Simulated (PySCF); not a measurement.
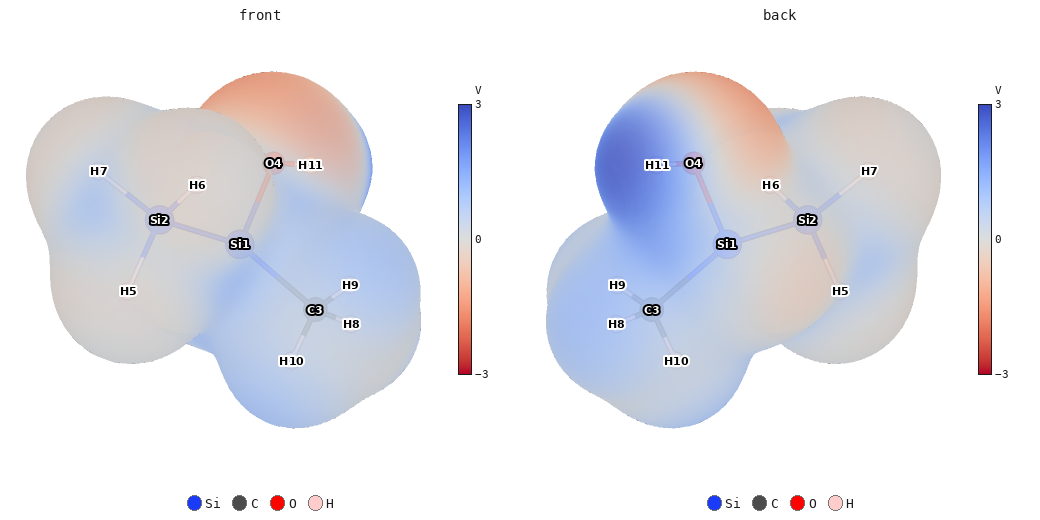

Figure. CH7OSi2 (SMILES C[Si](O)[SiH3]) (doublet). The molecular electrostatic potential painted on the density surface at 0.002 e/bohr³, seen from the front and from behind; the colour scale runs from red (negative) to blue (positive).

Geometry: PBE0-D3(BJ)/def2-SVP.

Level of theory: PySCF 2.14.0, density-fitted response routines, UKS B3LYP, IGLO-III on C O Si, pcH-1 on H, non-relativistic, mean-field spin-orbit, GIAO.

The calculation's input:

```
{"job": {"kind": "epr"}, "charge": 0, "multiplicity": 2}
Si    -0.154230    -0.463612     0.664328
Si     1.890491     0.034681    -0.360690
C     -1.602182    -0.294935    -0.536818
O     -0.309562     0.582851     1.971495
H      2.064068    -0.903873    -1.514740
H      1.955766     1.437711    -0.887059
H      3.022904    -0.169657     0.592932
H     -2.556577    -0.596338    -0.076432
H     -1.701606     0.747229    -0.884492
H     -1.436124    -0.939651    -1.414348
H     -1.140064     0.537124     2.456137
```

Command:

```sh
OMP_NUM_THREADS=1 python cluster_run.py task.json out
```

> Where is the surface potential most negative and most positive?

The most negative region (about −1.3 V, or −30 kcal/mol for a unit charge) lies over O4, the most positive (about +2.5 V, or +58 kcal/mol for a unit charge) over H11. O4 is a likely acceptor of a hydrogen bond.

Timing: the PySCF run behind this (11 atoms in its input) took 34 s (wall time) on one thread of Arm Neoverse V1, with a peak memory of 0.78 GiB. The host was shared with other jobs.
